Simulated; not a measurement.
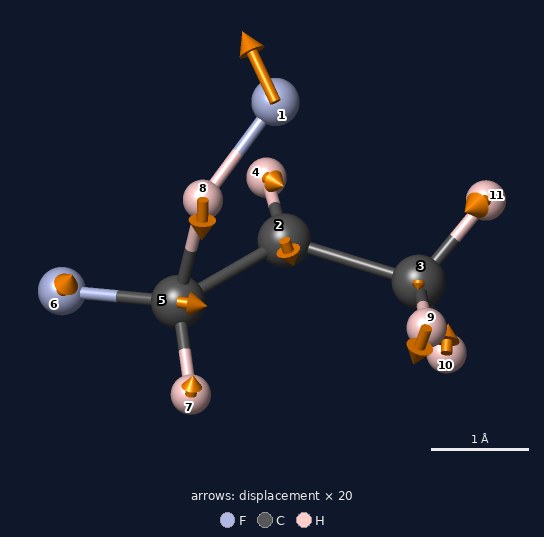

This is a saddle-point search of C3H6F2. The starting structure is drawn; orange arrows show the displacements, 20 times their true length. The two geometries are superimposed by the best rigid fit.

The picture is a ball-and-stick view, seen face on.

The reaction that was planned forms F1–H8 and breaks F1–C2, C5–H8 (atoms numbered from 1 in input order).

All numbers below come from an electronic-structure code, RKS PBE0-D4/def2-TZVP.

Input file:
```yaml
crystal:
  periodic: [false, false, false]
  atoms:
    - {symbol: F, position_ang: [-1.212915, 0.408645, 1.348503]}
    - {symbol: C, position_ang: [0.305952, -0.175786, 0.338556]}
    - {symbol: C, position_ang: [-0.392960, -1.126045, -0.558122]}
    - {symbol: H, position_ang: [0.825891, -0.568626, 1.217970]}
    - {symbol: C, position_ang: [0.594508, 1.143936, -0.055691]}
    - {symbol: F, position_ang: [1.598441, 1.794140, 0.582942]}
    - {symbol: H, position_ang: [0.495930, 1.432903, -1.109246]}
    - {symbol: H, position_ang: [-0.549847, 1.214344, 0.629231]}
    - {symbol: H, position_ang: [-1.031002, -0.598091, -1.279871]}
    - {symbol: H, position_ang: [0.371023, -1.688238, -1.122950]}
    - {symbol: H, position_ang: [-1.005022, -1.837283, 0.008478]}
basis:
  gaussian: {orbitals: def2-TZVP}
hamiltonian: {xc: pbe0, dispersion: d4}
saddle:
  f_tol: 0.01
  max_steps: 50
  order_check: false
  mode_guess:
    - [-0.1565, 0.4472, -0.0012]
    - [0.3183, 0.0221, -0.2285]
    - [0.0133, 0.0185, -0.0071]
    - [-0.0195, 0.0309, -0.0065]
    - [0.2861, -0.1888, -0.1312]
    - [-0.0169, 0.0426, 0.0102]
    - [-0.0288, 0.0493, -0.0098]
    - [-0.3890, -0.4266, 0.3803]
    - [-0.0001, -0.0009, -0.0060]
    - [-0.0150, -0.0165, -0.0114]
    - [0.0080, 0.0221, 0.0112]
```

Question: Which element moves most?

Answer: Fluorine: up to 0.041 Å, against 0.025 Å for hydrogen.

Question: What happened in the run?

Answer: The search converged after 10 steps with a largest force component of 0.00072 eV/Å and a curvature of −25.81 eV/Å² along the mode that it followed. The largest move after the best rigid fit is that of F1, 0.041 Å. Largest moves by element: F 0.041 Å, H 0.025 Å, C 0.016 Å. Among the contacts that change: F1–C2 1.915 → 1.954 Å, F1–H8 1.267 → 1.305 Å, C5–H8 1.336 → 1.308 Å, C2–H4 1.095 → 1.084 Å. The run took of the order of 4 core-minutes on a shared host.
